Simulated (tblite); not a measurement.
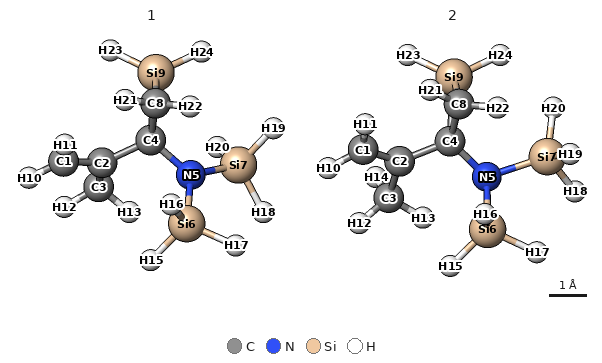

Two geometries of C5H15NSi3, drawn at one scale. One is the start of a relaxation, the other its converged end. Style: ball-and-stick. Shown face on.

All numbers below come from GFN2-xTB geometry optimisation, gas phase in tblite 0.8.0. 

Q: Which of the two is the end point?

A: Structure 1 is the relaxed one. The energy falls by 0.878 eV in 140 geometry steps. The largest move after the best rigid fit is that of H20, 1.85 Å. By element the largest moves are H 1.85 Å, Si 0.60 Å, C 0.51 Å, N 0.45 Å. Among the contacts that change: Si7–Si9 3.333 → 3.437 Å, N5–Si6 1.799 → 1.742 Å, C8–H22 1.131 → 1.082 Å, C4–Si9 1.862 → 1.908 Å. Among the angles between lasting bonds that change: Si6–N5–Si7 107.1° → 125.5°, Si9–C8–H21 111.4° → 122.4°, C8–Si9–H24 111.5° → 119.2°. Among other motions, torsion angles change about C2–C3 by about 20°.

Timing: the GFN2-xTB geometry optimisation behind this (24 atoms in its input) took 3.2 s (wall time) on one thread of Arm Neoverse N1, with a peak memory of 0.18 GiB. The host was shared, so the time is rough.
